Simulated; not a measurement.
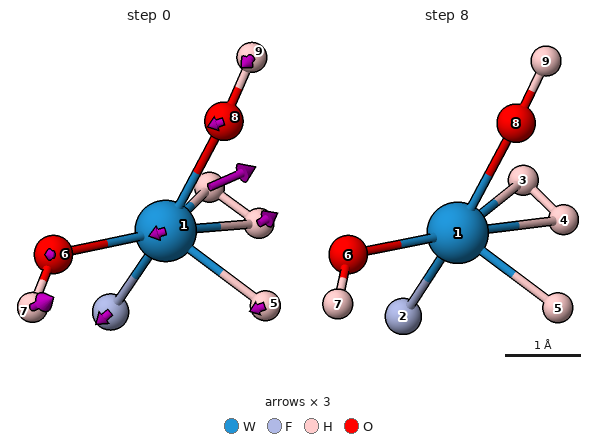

The structure of WH5O2F before (left) and after (right) a relaxation, at one scale. The purple arrows give the displacements, 3 times their true length.

Style: ball-and-stick. Shown from a free direction.

The run was meant to prepare an end point of a later path (reaction) calculation, from a guessed geometry; whether the relaxed structure still is that end point isn't judged here.

These are results of RHF/def2-SVP, not measurements.

The input:
```yaml
crystal:
  periodic: [false, false, false]
  atoms:
    - { symbol: W, position_ang: [0.231151, -0.25986, 0.083278] }
    - { symbol: F, position_ang: [0.678415, -0.099776, 1.881993] }
    - { symbol: H, position_ang: [1.061287, 1.272942, 0.286222] }
    - { symbol: H, position_ang: [0.295361, 1.591264, 0.354594] }
    - { symbol: H, position_ang: [-1.267895, 0.456464, 0.30731] }
    - { symbol: O, position_ang: [0.31302, -2.166416, 0.1963] }
    - { symbol: H, position_ang: [-0.256504, -2.845582, 0.524943] }
    - { symbol: O, position_ang: [0.275967, 0.016661, -1.733207] }
    - { symbol: H, position_ang: [0.518197, 0.329603, -2.586734] }
basis:
  gaussian: { orbitals: def2-SVP }
hamiltonian:
  xc: hf
relax:
  f_tol: 0.03
  max_steps: 50
```

Launched with:
```bash
dft run input.yaml --threads 1 --pin off --max-ram 2048MiB --backend cpu --events-out ev --progress --plain --runs-dir out
```

**Summarise the run.**

After 7 accepted moves (8 points after the start) the energy has fallen by 18.1 kJ/mol. Largest force component: 1.4 eV/Å at the start, 0.027 eV/Å at the end. The line search rejected the trial step at point 4 of the run, counted from 0. The atom that moves furthest after the best rigid fit is H3 (0.26 Å). By element the largest moves are H 0.26 Å, F 0.09 Å, W 0.08 Å, O 0.08 Å. Among the contacts that change: W1–H3 1.755 → 2.001 Å, W1–H4 1.872 → 2.021 Å, H3–H4 0.832 → 0.785 Å, W1–F2 1.860 → 1.871 Å. Among the angles between lasting bonds that change: W1–H4–H3 69.0° → 77.3°, H3–W1–O6 147.6° → 154.8°, F2–W1–H3 72.5° → 78.4°. Cost: 20 s on 1 thread of Arm Neoverse V2 (shared host), peak memory 0.2 GiB.

Limits of the set-up: Hartree-Fock leaves out electron correlation.
